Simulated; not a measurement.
# 1T-PtSe₂ bilayer: how its atoms lie

1T-PtSe₂ bilayer; a = 3.708 Å in the plane. This is the relaxed structure, by PBE with D3(BJ) dispersion.

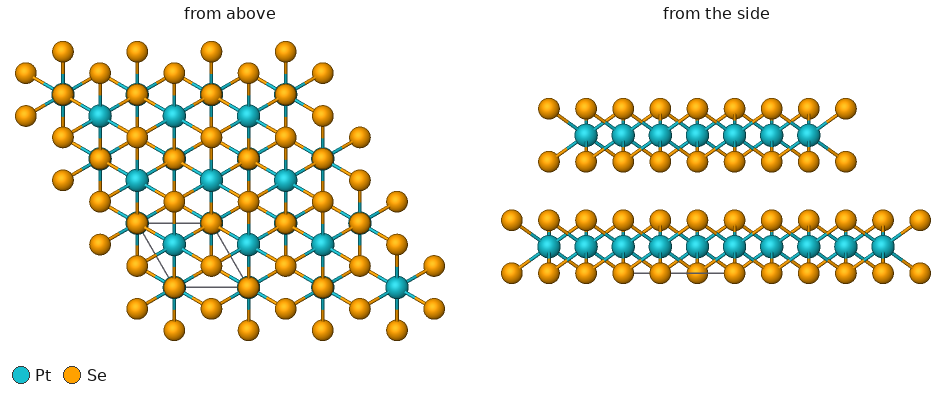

Two layers lie on one another. The gap between them, from the highest nuclei of one to the lowest of the next, measures 2.92 Å, and no bonds cross it. The closest atoms on its two sides are 3.62 Å apart. Around each Pt lie six Se, at the corners of an octahedron, 2.51–2.52 Å away. Seen from above, the upper and lower neighbours of Pt show at different places, turned by about 60°, which tells the octahedron from a prism.

The run (cell relaxation, PBE-D3(BJ), PtSe2, 6 atoms, k-mesh 12×12×1, cutoff 420 eV) took 55 s on 4 threads of Arm Neoverse V2, shared host.
